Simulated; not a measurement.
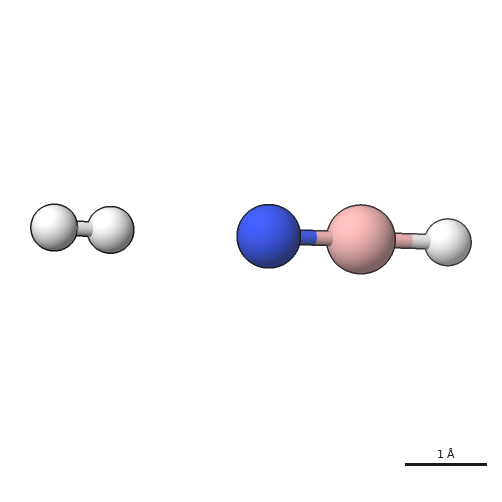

The picture shows a molecular structure as a ball-and-stick model. Every bond is drawn as one stick, whatever its order. Colours: boron pink, nitrogen blue, hydrogen white.

Charge −1, singlet. The geometry was computed by an optimisation with PBE0-D4/def2-TZVPD. No frequency run is at hand to confirm it as a minimum.

What does the picture show?

The species is BH₃N⁻. Judged by distances it falls into 2 fragments: BHN, H2. The point group is C∞v. All atoms lie on one line. Coordination: 1 B linear.

Run time: the PBE0-D4/def2-TZVPD run behind this (5 atoms in its input) took 6.5 s on 2 threads of AMD EPYC 7R13. The host was shared with other jobs. The program was a development build.
